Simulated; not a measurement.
```sh
dft run in.yaml --threads 2 --pin off --events-out ev --progress --plain --max-ram 4352MiB
```

```yaml
crystal:
  periodic: [false, false, false]
  atoms:
    - {symbol: O, position_ang: [0.565534, -0.372701, -0.491936]}
    - {symbol: Ge, position_ang: [1.282717, 0.106261, 0.960074]}
    - {symbol: Cl, position_ang: [-2.468892, 0.043794, -0.923436]}
    - {symbol: H, position_ang: [-0.406617, -0.236696, -0.615740]}
    - {symbol: H, position_ang: [-2.505176, -0.261831, -2.171767]}
    - {symbol: H, position_ang: [0.424351, 0.735082, 2.049968]}
    - {symbol: H, position_ang: [2.774022, -0.167345, 0.993723]}
basis:
  gaussian: {orbitals: def2-TZVPP}
total_charge: 1
hamiltonian: {xc: r2scan, dispersion: d4}
```

Describe the molecule in this file.

It has 7 atoms: 1 chlorine, 1 germanium, 4 hydrogen and 1 oxygen (ClGeH4O(+)). Judged by distances it falls into 2 fragments: GeH3O, HCl. Coordination: 1 O bent; 1 Ge trigonal planar.

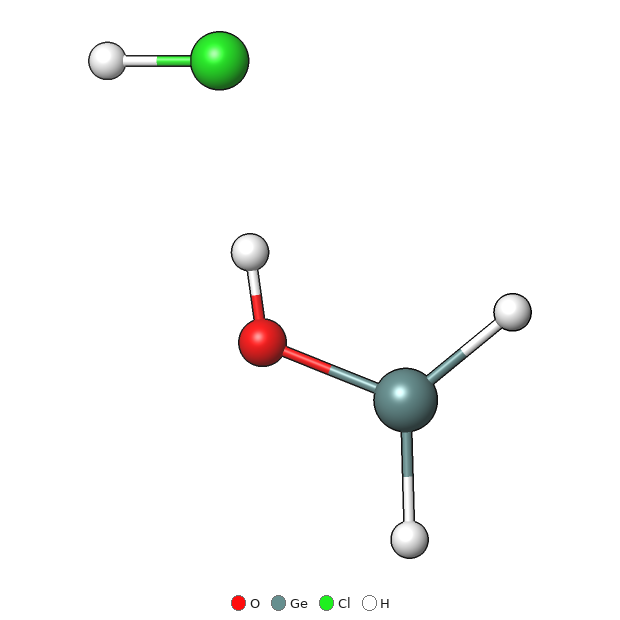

Run time: the r2SCAN-D4/def2-TZVPP run behind this (7 atoms in its input) needed 3.9 s on 2 threads of Arm Neoverse V1. The host was shared, and the program was a development build.
